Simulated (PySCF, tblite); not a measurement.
# B2H4O: metal-cation adducts

Wanted: metal-cation adducts for B2H4O (`BOB`).

Computed with tblite 0.8.0 and PySCF 2.14.0 and routines of our own; the level stands in each step. Atoms count from 0.

### Step 1. The starting structure

7 atoms, charge 0, multiplicity 1; geometry from: start built from the parent or by distance geometry.

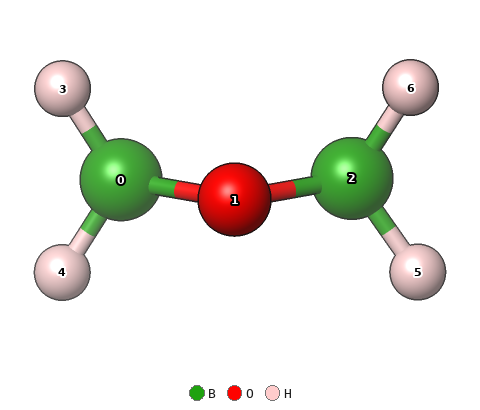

The starting geometry (boron green, oxygen red, hydrogen pink).

### Step 2. Relaxing the molecule with GFN2-xTB

The job: settings as JSON, then the geometry in Å.

```
{"job": {"kind": "relax", "xc": "GFN2-xTB", "basis": "xTB"}, "charge": 0, "multiplicity": 1}
B      1.128800    -0.213400    -0.345000
O      0.192700     0.114200     0.734400
B     -1.181700     0.164500     0.320300
H      1.576600    -1.270100    -0.391500
H      1.854300     0.662800    -0.648600
H     -1.686900     1.255200     0.439300
H     -1.877200    -0.703500     0.736500
```

The run is started by

```console
OMP_NUM_THREADS=1 python redox_run.py task.json out
```

This one command runs all jobs of the session in turn.

The program printed:

```text
step      E/eV     max force
  0    -233.63950    4.304
  1    -234.20601    2.848
  2    -234.65317    3.388
  3    -234.78867    1.444
  4    -234.84626    0.640
  5    -234.85838    0.318
  6    -234.86656    0.308
  7    -234.87351    0.298
  8    -234.88111    0.304
  9    -234.89457    0.417
 10    -234.91587    0.511
 11    -234.94461    0.517
 12    -234.98032    0.618
 13    -235.00072    0.370
 14    -235.00813    0.279
 15    -235.01640    0.299
 16    -235.02363    0.333
 17    -235.03871    0.457
 18    -235.06730    0.631
 19    -235.10143    0.784
 20    -235.14621    0.726
 21    -235.17650    1.035
 22    -235.23678    0.601
 23    -235.25966    0.510
 24    -235.29910    0.530
 25    -235.32519    0.528
 26    -235.34591    0.500
 27    -235.37732    0.645
 28    -235.42918    0.789
 29    -235.48188    1.358
 30    -235.53479    0.800
 31    -235.61418    0.845
 32    -235.63568    0.525
 33    -235.65370    0.288
 34    -235.66312    0.269
 35    -235.67067    0.252
 36    -235.67723    0.295
 37    -235.68864    0.380
 38    -235.70724    0.382
 39    -235.71857    0.503
 40    -235.72750    0.369
 41    -235.73406    0.300
 42    -235.73852    0.207
 43    -235.74141    0.199
 44    -235.74325    0.174
 45    -235.74469    0.125
 46    -235.74549    0.092
 47    -235.74603    0.103
 48    -235.74652    0.083
 49    -235.74688    0.053
 50    -235.74704    0.030
 51    -235.74710    0.020
 52    -235.74713    0.022
 53    -235.74715    0.014
 54    -235.74716    0.004
```

Step by step: (not every step is listed)

```
step  energy from step 0 (eV)  largest force (eV/Å)
   0                   0.0000                4.3042
   1                  -0.5665                2.8480
   2                  -1.0137                3.3878
   3                  -1.1492                1.4440
   4                  -1.2068                0.6395
   5                  -1.2189                0.3178
   6                  -1.2271                0.3077
   7                  -1.2340                0.2976
   8                  -1.2416                0.3038
  12                  -1.3408                0.6177
  16                  -1.3841                0.3334
  20                  -1.5067                0.7261
  24                  -1.6596                0.5297
  28                  -1.7897                0.7894
  32                  -1.9962                0.5254
  36                  -2.0377                0.2949
  40                  -2.0880                0.3692
  44                  -2.1037                0.1737
  48                  -2.1070                0.0825
  49                  -2.1074                0.0535
  50                  -2.1075                0.0300
  51                  -2.1076                0.0199
  52                  -2.1076                0.0220
  53                  -2.1077                0.0143
  54                  -2.1077                0.0041
```

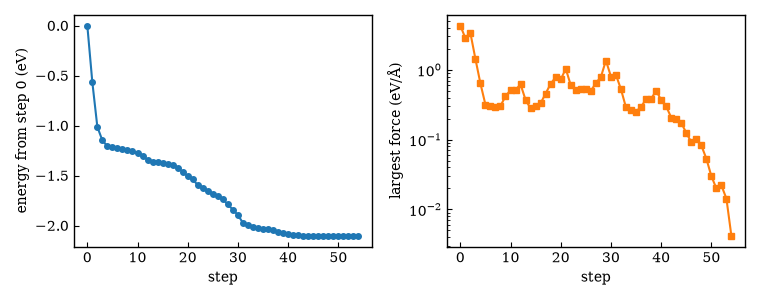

Energy and force, step by step.

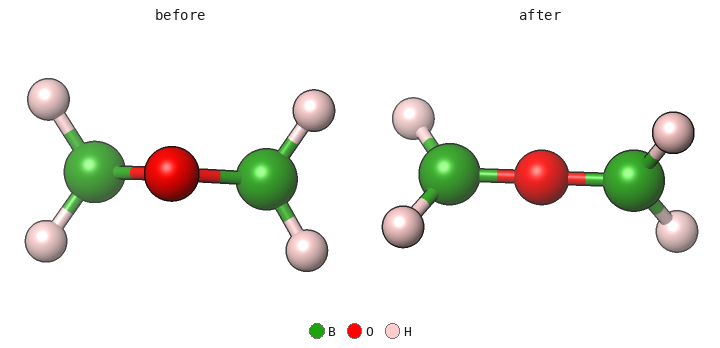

Before and after, at one scale.

Distances of close pairs at the start and the end, largest changes first:

```
 bond  before (Å)  after (Å)  change (Å)
B0–O1       1.466      1.295      -0.171
O1–B2       1.436      1.295      -0.142
B0–H3       1.149      1.180      +0.032
B2–H5       1.208      1.180      -0.028
B2–H6       1.188      1.180      -0.007
B0–H4       1.177      1.180      +0.003
```

The end geometry stands in the next job.

### Step 3. Harmonic vibrations with GFN2-xTB

The job: settings as JSON, then the geometry in Å.

```
{"job": {"kind": "ir", "xc": "GFN2-xTB", "basis": "xTB"}, "charge": 0, "multiplicity": 1}
B      1.199406    -0.203880    -0.323649
O      0.001083     0.001494     0.120877
B     -1.197445     0.206750     0.565077
H      1.391326    -1.074123    -1.097477
H      2.083905     0.481584     0.051530
H     -1.911415     0.949633    -0.010523
H     -1.560193    -0.351650     1.539601
```

The program printed:

```text
mode    cm-1     km/mol
  1     229.3      0.41
  2     229.4      0.41
  3     565.1      0.00
  4     881.3    115.43
  5     881.5    115.44
  6     950.9     34.51
  7     950.9     34.45
  8     998.6      0.00
  9    1194.4     87.50
 10    1261.5      0.00
 11    1644.9    177.68
 12    2536.4    300.19
 13    2543.8      0.51
 14    2547.5    178.66
 15    2547.8    178.85
ZPE 119.406  H(298)-E 133.228  G(298)-E 57.960 kJ/mol  S 252.45 J/(mol K)
```

The strongest bands and the atoms that carry them (share of the mass-weighted mode):

```
cm⁻¹  km/mol                               atoms
 881   115.4           H3 35 %, H4 35 %, B0 26 %
 882   115.4           H6 35 %, H5 35 %, B2 26 %
 951    34.5           H6 34 %, H5 34 %, B2 21 %
1194    87.5  H4 23 %, H3 23 %, H5 23 %, H6 23 %
1645   177.7           O1 59 %, B0 20 %, B2 20 %
2536   300.2  H6 26 %, H3 24 %, H5 24 %, H4 24 %
2548   178.7           H5 49 %, H6 40 %, B2 11 %
2548   178.8           H4 45 %, H3 44 %, B0 11 %
```

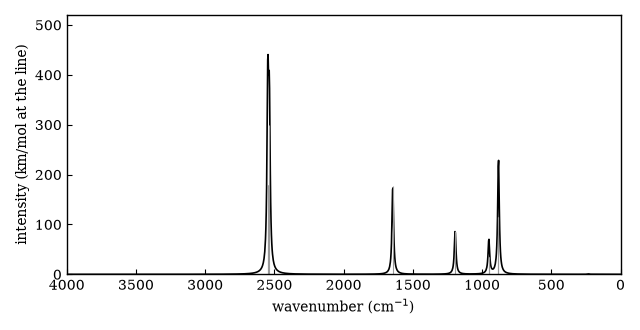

The infrared spectrum from these modes, unscaled. Lines are broadened to a width of 14 cm⁻¹ (Lorentzian).

### Step 4. Relaxing the molecule at PBE0-D3(BJ)/def2-SVP

Settings changed since step 3:

```diff
@@ -1,2 +1,2 @@
-{"job": {"kind": "ir", "xc": "GFN2-xTB", "basis": "xTB"}, "charge": 0, "multiplicity": 1}
+{"job": {"xc": "PBE0", "basis": "def2-SVP", "d3": "d3bj", "grid": 1, "kind": "geom"}, "charge": 0, "multiplicity": 1}
 B      1.199406    -0.203880    -0.323649
```

The program printed:

```text
step   0  E = -127.11852599  max force = 0.026272
step   1  E = -127.12313856  max force = 0.000870
step   2  E = -127.12314063  max force = 0.000043
optimisation converged
```

Run time: 2.1 s. Hardware: 1 thread of Arm Neoverse V2, shared host.

Step by step:

```
step  energy from step 0 (eV)  largest force component (eV/Å)
   0                   0.0000                          1.3510
   1                  -0.1255                          0.0447
   2                  -0.1256                          0.0022
```

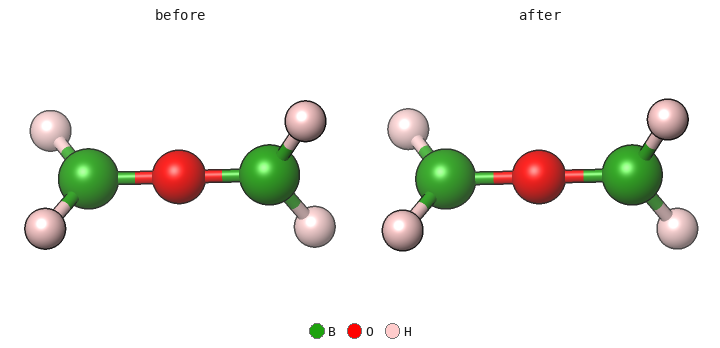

The geometry before (left) and after (right).

Distances of close pairs at the start and the end, largest changes first:

```
 bond  before (Å)  after (Å)  change (Å)
B0–O1       1.295      1.333      +0.039
O1–B2       1.295      1.333      +0.039
B2–H5       1.180      1.210      +0.029
B0–H4       1.180      1.210      +0.029
B0–H3       1.180      1.210      +0.029
B2–H6       1.180      1.210      +0.029
```

The next job starts from the end point, and lists it.

```
                         at the end point                value
  point group (found at 0.08 Å tolerance)                  D2d
rotational constants (GHz, main isotopes)  111.0, 9.002, 9.002
                        dipole moment (D)                 0.00
```

### Step 5. Harmonic vibrations (B2H4O): PBE0-D3(BJ)/def2-SVP

The job: settings as JSON, then the geometry in Å.

```
{"job": {"xc": "PBE0", "basis": "def2-SVP", "d3": "d3bj", "grid": 2, "kind": "hessian"}, "charge": 0, "multiplicity": 1}
B      1.235996    -0.209359    -0.337069
O      0.001729     0.002836     0.120502
B     -1.232623     0.214871     0.577931
H      1.411892    -1.105982    -1.129656
H      2.129267     0.503453     0.059209
H     -1.948752     0.980122    -0.025918
H     -1.585757    -0.366691     1.578013
```

The program printed:

```text
coarse grid: 5744 points
cycle   1  E = -127.0461323854  dE =  1.029e-01  |g| = 5.106e-01  |ddm| = 2.549e+00
cycle   2  E = -126.9330532205  dE =  1.131e-01  |g| = 9.216e-01  |ddm| = 9.129e-01
cycle   3  E = -127.0958233147  dE = -1.628e-01  |g| = 3.154e-02  |ddm| = 6.131e-01
cycle   4  E = -127.0960655281  dE = -2.422e-04  |g| = 3.438e-03  |ddm| = 3.260e-02
cycle   5  E = -127.0960693114  dE = -3.783e-06  |g| = 3.602e-04  |ddm| = 4.699e-03
final grid: 55112 points
cycle   6  E = -127.1231833821  dE = -1.704e-05  |g| = 5.630e-03  |ddm| = 1.376e-02
cycle   7  E = -127.1231741603  dE =  9.222e-06  |g| = 9.231e-03  |ddm| = 8.992e-03
cycle   8  E = -127.1231897484  dE = -1.559e-05  |g| = 4.682e-04  |ddm| = 5.799e-03
cycle   9  E = -127.1231898233  dE = -7.482e-08  |g| = 6.396e-05  |ddm| = 6.917e-04
cycle  10  E = -127.1231898241  dE = -7.957e-10  |g| = 1.121e-05  |ddm| = 6.269e-05
cycle  11  E = -127.1231898241  dE = -2.584e-11  |g| = 2.584e-06  |ddm| = 1.140e-05
converged SCF energy = -127.1231898241

mode    cm-1
  1     171.0
  2     171.1
  3     450.7
  4     967.4
  5     986.5
  6     986.5
  7    1030.9
  8    1030.9
  9    1222.5
 10    1297.1
 11    1618.3
 12    2554.8
 13    2575.8
 14    2667.2
 15    2667.2
ZPE 122.006  H(298)-E 136.367  G(298)-E 59.426 kJ/mol  S 258.06 J/(mol K)
```

Run time: 18 s. Hardware: 1 thread of Arm Neoverse V2, shared host; peak memory 0.88 GiB.

Zero-point energy 122.01 kJ/mol (xTB gave 119.41).

### Step 6. Single point (B₂H₄O): wB97X-D3(BJ)/def2-TZVP

Geometry: PBE0-D3(BJ)/def2-SVP.

Settings changed since step 5:

```diff
@@ -1,2 +1,2 @@
-{"job": {"xc": "PBE0", "basis": "def2-SVP", "d3": "d3bj", "grid": 2, "kind": "hessian"}, "charge": 0, "multiplicity": 1}
+{"job": {"kind": "sp", "xc": "wB97X", "basis": "def2-TZVP", "d3": "d3bj", "grid": 2}, "charge": 0, "multiplicity": 1}
 B      1.235996    -0.209359    -0.337069
```

The program printed:

```text
coarse grid: 5744 points
cycle   1  E = -127.4170748954  dE =  1.875e-01  |g| = 5.731e-01  |ddm| = 2.001e+00
cycle   2  E = -127.4082671601  dE =  8.808e-03  |g| = 6.739e-01  |ddm| = 5.026e-01
cycle   3  E = -127.4815568799  dE = -7.329e-02  |g| = 3.091e-02  |ddm| = 2.558e-01
cycle   4  E = -127.4820173428  dE = -4.605e-04  |g| = 7.276e-03  |ddm| = 5.186e-02
cycle   5  E = -127.4820386554  dE = -2.131e-05  |g| = 1.336e-03  |ddm| = 1.114e-02
cycle   6  E = -127.4820397718  dE = -1.116e-06  |g| = 3.040e-04  |ddm| = 2.256e-03
final grid: 55112 points
cycle   7  E = -127.4814681790  dE = -3.848e-05  |g| = 3.933e-03  |ddm| = 9.124e-02
cycle   8  E = -127.4814679977  dE =  1.813e-07  |g| = 4.227e-03  |ddm| = 8.730e-03
cycle   9  E = -127.4814706667  dE = -2.669e-06  |g| = 2.514e-04  |ddm| = 1.617e-03
cycle  10  E = -127.4814706873  dE = -2.054e-08  |g| = 8.762e-05  |ddm| = 6.073e-04
cycle  11  E = -127.4814706901  dE = -2.785e-09  |g| = 2.287e-05  |ddm| = 1.860e-04
converged SCF energy = -127.4814706901
```

Wall time 1.6 s (1 thread of Arm Neoverse V2, shared host).

### Step 7. Optimising the geometry with GFN2-xTB

This step treats B₂CsH₄O+, `BOB.[Cs+]`.

The job: settings as JSON, then the geometry in Å.

```
{"job": {"kind": "relax", "xc": "GFN2-xTB", "basis": "xTB"}, "charge": 1, "multiplicity": 1}
B      1.252200    -0.215500    -0.342400
O     -0.009000     0.011500     0.097500
B     -1.215200     0.207300     0.581100
H      1.409400    -1.091400    -1.150300
H      2.126000     0.499600     0.070500
H     -1.959800     0.978400    -0.034700
H     -1.585300    -0.360900     1.567000
Cs    -0.281600     1.667200    -2.661600
```

The program printed:

```text
step      E/eV     max force
  0    -230.85222    1.920
  1    -230.90640    0.848
  2    -230.93401    0.425
  3    -230.94910    0.325
  4    -230.95235    0.102
  5    -230.95303    0.086
  6    -230.95370    0.093
  7    -230.95492    0.152
  8    -230.95581    0.117
  9    -230.95621    0.047
 10    -230.95637    0.047
 11    -230.95657    0.057
 12    -230.95701    0.106
 13    -230.95792    0.156
 14    -230.95959    0.181
 15    -230.96207    0.191
 16    -230.96486    0.144
 17    -230.96709    0.137
 18    -230.96861    0.139
 19    -230.97006    0.129
 20    -230.97158    0.124
 21    -230.97282    0.119
 22    -230.97410    0.142
 23    -230.97616    0.191
 24    -230.98067    0.267
 25    -230.99143    0.434
 26    -231.00352    0.706
 27    -231.01672    0.940
 28    -231.03190    1.132
 29    -231.04962    1.257
 30    -231.06742    1.327
 31    -231.09301    1.457
 32    -231.12911    0.781
 33    -231.14921    0.588
 34    -231.17128    0.239
 35    -231.17386    0.191
 36    -231.17616    0.185
 37    -231.17752    0.156
 38    -231.17839    0.089
 39    -231.17892    0.086
 40    -231.17938    0.108
 41    -231.17992    0.111
 42    -231.18074    0.124
 43    -231.18202    0.159
 44    -231.18389    0.165
 45    -231.18633    0.188
 46    -231.18906    0.201
 47    -231.19168    0.168
 48    -231.19385    0.143
 49    -231.19525    0.100
 50    -231.19593    0.060
 51    -231.19626    0.053
 52    -231.19654    0.055
 53    -231.19697    0.084
 54    -231.19764    0.120
 55    -231.19865    0.163
 56    -231.19999    0.173
 57    -231.20146    0.170
 58    -231.20254    0.159
 59    -231.20341    0.119
 60    -231.20401    0.091
 61    -231.20461    0.049
 62    -231.20470    0.041
 63    -231.20478    0.027
 64    -231.20482    0.024
 65    -231.20489    0.021
 66    -231.20494    0.025
 67    -231.20505    0.039
 68    -231.20517    0.043
 69    -231.20534    0.039
 70    -231.20552    0.038
 71    -231.20571    0.042
 72    -231.20587    0.040
 73    -231.20602    0.034
 74    -231.20617    0.031
 75    -231.20627    0.019
 76    -231.20632    0.020
 77    -231.20635    0.020
 78    -231.20642    0.028
 79    -231.20655    0.035
 80    -231.20681    0.042
 81    -231.20724    0.051
 82    -231.20771    0.049
 83    -231.20796    0.019
 84    -231.20801    0.009
```

Step by step: (not every step is listed)

```
step  energy from step 0 (eV)  largest force (eV/Å)
   0                   0.0000                1.9196
   1                  -0.0542                0.8480
   2                  -0.0818                0.4253
   3                  -0.0969                0.3247
   4                  -0.1001                0.1017
   5                  -0.1008                0.0858
   6                  -0.1015                0.0927
   7                  -0.1027                0.1519
   8                  -0.1036                0.1165
  15                  -0.1099                0.1911
  22                  -0.1219                0.1416
  29                  -0.1974                1.2569
  36                  -0.3239                0.1851
  43                  -0.3298                0.1587
  50                  -0.3437                0.0595
  57                  -0.3492                0.1697
  64                  -0.3526                0.0242
  71                  -0.3535                0.0419
  78                  -0.3542                0.0276
  79                  -0.3543                0.0349
  80                  -0.3546                0.0424
  81                  -0.3550                0.0506
  82                  -0.3555                0.0491
  83                  -0.3557                0.0190
  84                  -0.3558                0.0088
```

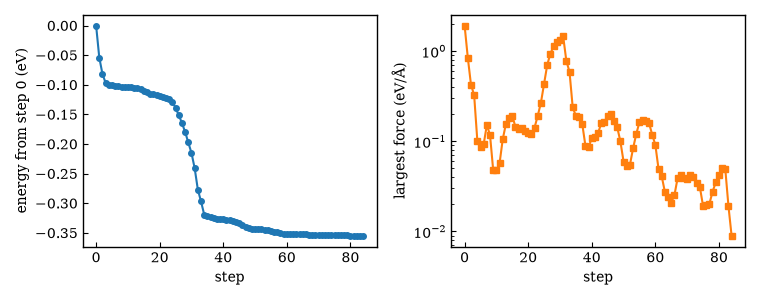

Energy and force, step by step.

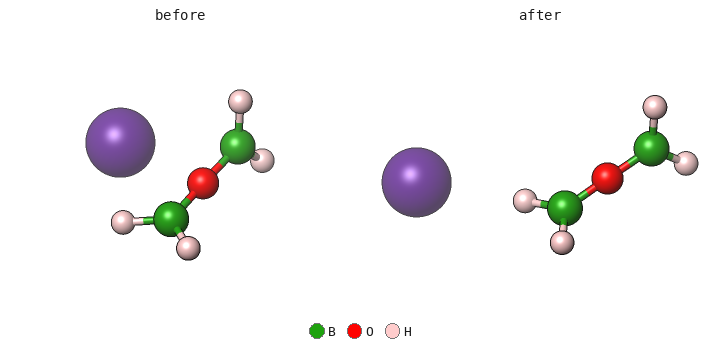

Before and after, at one scale.

Close pairs (by a distance rule), those that changed most:

```
  bond  before (Å)  after (Å)  change (Å)
B0–Cs7       3.358      6.244      +2.886
O1–Cs7       3.229      5.278      +2.048
B2–Cs7       3.677      4.526      +0.849
H5–Cs7       3.192      3.294      +0.101
 B0–O1       1.355      1.305      -0.050
 O1–B2       1.314      1.278      -0.037
 B0–H4       1.202      1.174      -0.028
 B0–H3       1.202      1.174      -0.028
```

The final coordinates are the input of the step that follows.

### Step 8. Vibrational analysis with GFN2-xTB

The job: settings as JSON, then the geometry in Å.

```
{"job": {"kind": "ir", "xc": "GFN2-xTB", "basis": "xTB"}, "charge": 1, "multiplicity": 1}
B      1.545714    -0.575244     0.224273
O      0.308796    -0.162087     0.189653
B     -0.907448     0.228867     0.180988
H      1.817639    -1.596777    -0.287084
H      2.352560     0.094863     0.751483
H     -1.300910     0.928080    -0.754152
H     -1.671075    -0.049579     1.028061
Cs    -2.408458     2.828154    -3.205934
```

The program printed:

```text
mode    cm-1     km/mol
  1      40.2      0.18
  2     117.8      1.23
  3     126.5      0.01
  4     235.8      0.43
  5     251.3      0.48
  6     501.7      2.99
  7     845.0     70.45
  8     870.4    108.22
  9     900.2     25.64
 10     933.9     30.42
 11     992.7     13.15
 12    1148.4    116.52
 13    1232.8      8.18
 14    1649.5    392.26
 15    2058.4    192.13
 16    2592.0    124.51
 17    2593.9     22.87
 18    2624.0     84.71
ZPE 117.918  H(298)-E 137.708  G(298)-E 32.101 kJ/mol  S 354.21 J/(mol K)
```

Which atoms move in the most intense modes:

```
cm⁻¹  km/mol                               atoms
 845    70.5           H6 40 %, H5 31 %, B2 27 %
 870   108.2           H3 34 %, H4 34 %, B0 25 %
 934    30.4           H4 35 %, H3 34 %, B0 21 %
1148   116.5  H6 30 %, H5 23 %, H3 18 %, H4 18 %
1650   392.3           O1 58 %, B2 28 %, B0 13 %
2058   192.1                             H5 94 %
2592   124.5           H3 44 %, H4 35 %, H6 17 %
2624    84.7           H4 50 %, H3 39 %, B0 11 %
```

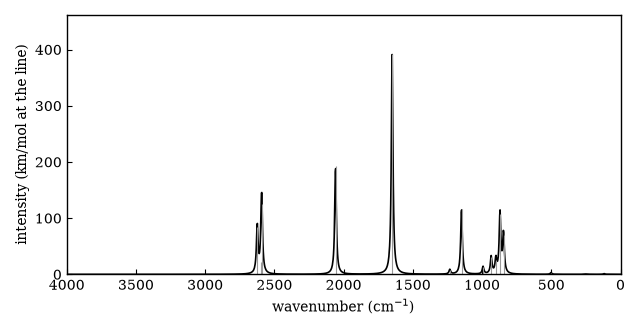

The infrared spectrum from these modes, unscaled. Lines are broadened to a width of 14 cm⁻¹ (Lorentzian).

### Step 9. Optimising the geometry at PBE0-D3(BJ)/def2-SVP

This step treats B₂CsH₄O+, `BOB.[Cs+]`.

Settings changed since step 8:

```diff
@@ -1,2 +1,2 @@
-{"job": {"kind": "ir", "xc": "GFN2-xTB", "basis": "xTB"}, "charge": 1, "multiplicity": 1}
+{"job": {"xc": "PBE0", "basis": "def2-SVP", "d3": "d3bj", "grid": 1, "kind": "geom"}, "charge": 1, "multiplicity": 1}
 B      1.545714    -0.575244     0.224273
```

The program printed:

```text
step   0  E = -147.12147016  max force = 0.039357
step   1  E = -147.12646010  max force = 0.003424
step   2  E = -147.12653829  max force = 0.001392
step   3  E = -147.12660787  max force = 0.001095
step   4  E = -147.12688325  max force = 0.001704
step   5  E = -147.12714978  max force = 0.001985
step   6  E = -147.12718621  max force = 0.001820
step   7  E = -147.12723356  max force = 0.000737
step   8  E = -147.12731323  max force = 0.000879
step   9  E = -147.12740712  max force = 0.007319
step  10  E = -147.12765451  max force = 0.003423
step  11  E = -147.12779262  max force = 0.002976
step  12  E = -147.12801148  max force = 0.001887
step  13  E = -147.12810254  max force = 0.001534
step  14  E = -147.12812457  max force = 0.000976
step  15  E = -147.12812797  max force = 0.000439
optimisation converged
```

Run time: 28 s. Hardware: 1 thread of Arm Neoverse V2, shared host.

Along the way:

```
step  energy from step 0 (eV)  largest force component (eV/Å)
   0                   0.0000                          2.0238
   1                  -0.1358                          0.1761
   2                  -0.1379                          0.0716
   3                  -0.1398                          0.0563
   4                  -0.1473                          0.0876
   5                  -0.1546                          0.1021
   6                  -0.1555                          0.0936
   7                  -0.1568                          0.0379
   8                  -0.1590                          0.0452
   9                  -0.1616                          0.3764
  10                  -0.1683                          0.1760
  11                  -0.1720                          0.1530
  12                  -0.1780                          0.0970
  13                  -0.1805                          0.0789
  14                  -0.1811                          0.0502
  15                  -0.1812                          0.0226
```

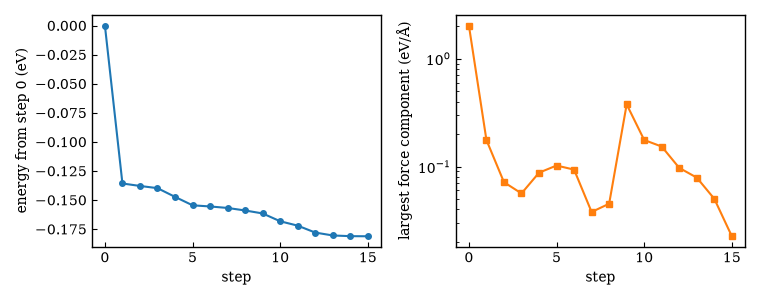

Energy and largest force along the relaxation.

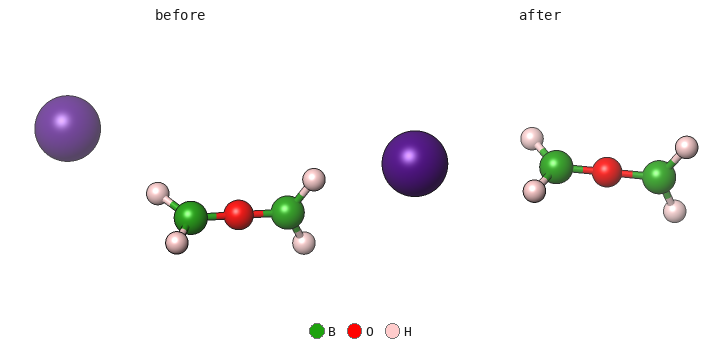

Before and after, at one scale.

Distances of close pairs at the start and the end, largest changes first:

```
  bond  before (Å)  after (Å)  change (Å)
H6–Cs7       5.172      3.154      -2.018
B2–Cs7       4.526      3.675      -0.851
H5–Cs7       3.294      3.356      +0.062
 B2–H6       1.174      1.220      +0.047
 B0–O1       1.305      1.348      +0.043
 O1–B2       1.278      1.314      +0.037
 B0–H4       1.174      1.204      +0.031
 B0–H3       1.174      1.204      +0.030
```

The end geometry stands in the next job.

```
                         at the end point                value
rotational constants (GHz, main isotopes)  105.5, 0.593, 0.593
```

[end of part 1 of 4]
